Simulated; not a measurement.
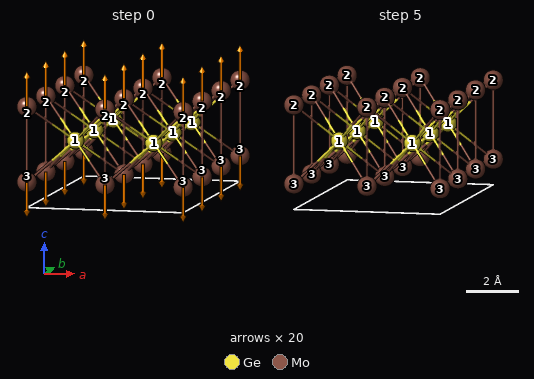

The structure of a free-standing layer of GeMo2 (a generated structure, set up in P4/mmm) (coarse preliminary run) before (left) and after (right) a relaxation, at one scale. The orange arrows give the displacements (the part carried along by the change of the cell is left out), 20 times their true length.

The picture is a ball-and-stick view of the 2 × 3 repeat of the cell, outlined in the plane, without the vacuum, seen slightly off an axis.

Method: DFT PBE, scalar-relativistic, plane waves, PAW. (plane-wave cutoff 420 eV; k-point mesh 6 × 6 × 1; occupations gaussian; smearing width 0.1 eV; no spin polarisation; cell and atoms relaxed; force threshold 0.04 eV/Å; at most 70 steps)

Describe what moved and what it gained.

Answer. The largest moves, 0.070 Å, are those of Mo2 and Mo3. Mo3 goes along the normal (−c). Ge stays in place. In the plane the drawn cell goes a 6.235 → 5.833 Å (−6.5 %), b 9.352 → 8.749 Å (−6.5 %). Among the contacts that change: Mo2–Mo2 3.117 → 2.916 Å, Mo2–Mo3 2.951 → 3.092 Å, Ge1–Mo2 2.653 → 2.577 Å. Among the angles between lasting bonds that change: Ge1–Mo2–Ge1 112.4° → 106.3°, Ge1–Mo2–Ge1 72.0° → 68.9°. After 3 accepted moves (5 points after the start) the energy has fallen by 134 meV per atom. The largest force component goes from 0.88 to 0.013 eV/Å. The line search rejected the trial step at point 3 of the run, counted from 0. At 1 point the geometry stayed and the basis and grid were re-selected for the new cell (energy shift of 0.5 meV per atom at most each time). The program noted that it reset the height of the cell. Cost: 24 s on 1 thread of Intel(R) Xeon(R) 6975P-C (Granite Rapids) (shared host), peak memory 0.53 GiB.
